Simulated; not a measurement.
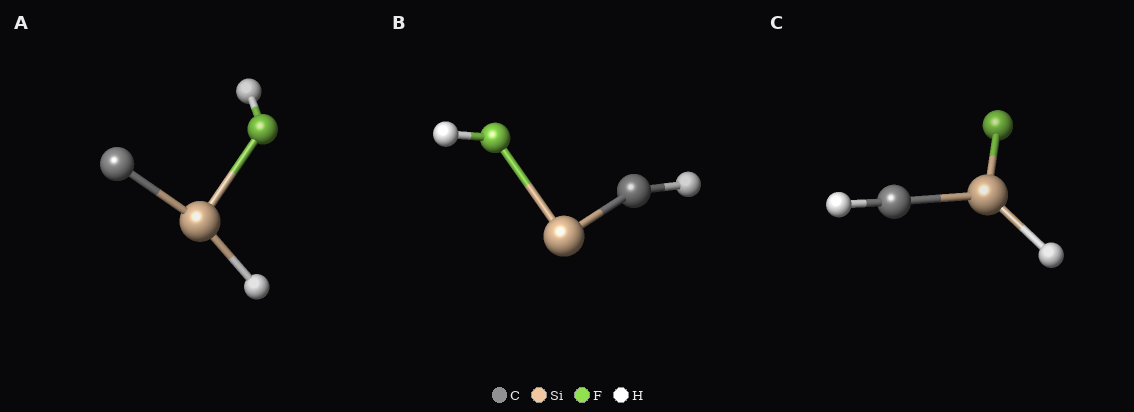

3 stationary structures of one formula. State: charge +1, singlet. Geometries: PBE0-D4/def2-TZVP. Electronic energies: RHF-CCSD(T) (frozen core)/def2-TZVPP, without zero-point energy. No frequency run is at hand to confirm each as a minimum.

Which structure is the most stable?

C is lowest; B lies 128.8 kJ/mol above it (Cs), A lies 343.7 kJ/mol above it (C1).

Time and hardware: 3 timed runs behind this (CCSD(T)/def2-TZVPP; inputs of 5 atoms) took 9.5 to 18 s of wall time each, on 2 threads of Arm Neoverse V2. The hosts were shared, so the times are rough. The program was a development build.
